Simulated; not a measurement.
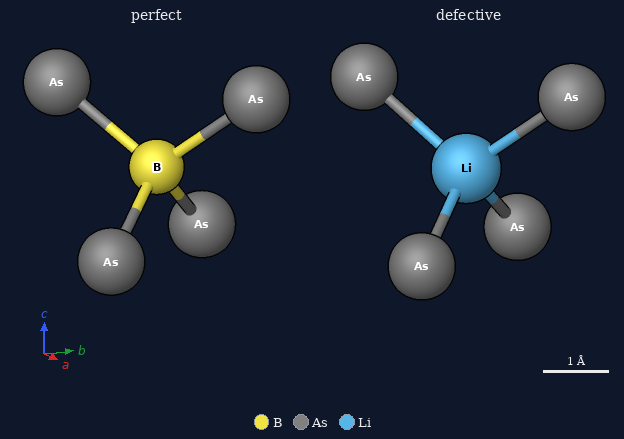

Left: perfect BAs. Right: the same region with one point defect, after relaxing the atoms in a supercell of 64 sites. A ball-and-stick model of the atoms within 3.3 Å of one point, seen slightly off an axis.

These are results of DFT, PBEsol, PAW, plane waves, not measurements. Set-up: plane-wave cutoff 420 eV; k-point mesh 1 × 1 × 1; mesh shifted by (0.25, 0.25, 0.25); no spin polarisation. Fermi-Dirac smearing of 0.01 eV. A uniform background neutralises the charged cell. The axes drawn are those of the host's conventional cell.

> What kind of defect was made?

A boron atom is replaced by lithium.

The charge state of the cell is −2.

> What does the relaxation do around it?

In the host the B atom has 4 As at 2.06 Å; the Li atom ends with 4 As at 2.16 to 2.19 Å. Of the host's atoms, an arsenic atom moves furthest from its site, by 0.11 Å.

Limits of the set-up: the cell is charged, on a uniform background, and energies carry no finite-size correction.

The PBEsol relaxation behind this (64 atoms in its input) needed 4.1 s (wall time) on one NVIDIA GB200 GPU, with 8 threads of Arm Neoverse V2. The machine was shared, so the time is rough. The program was a development build.
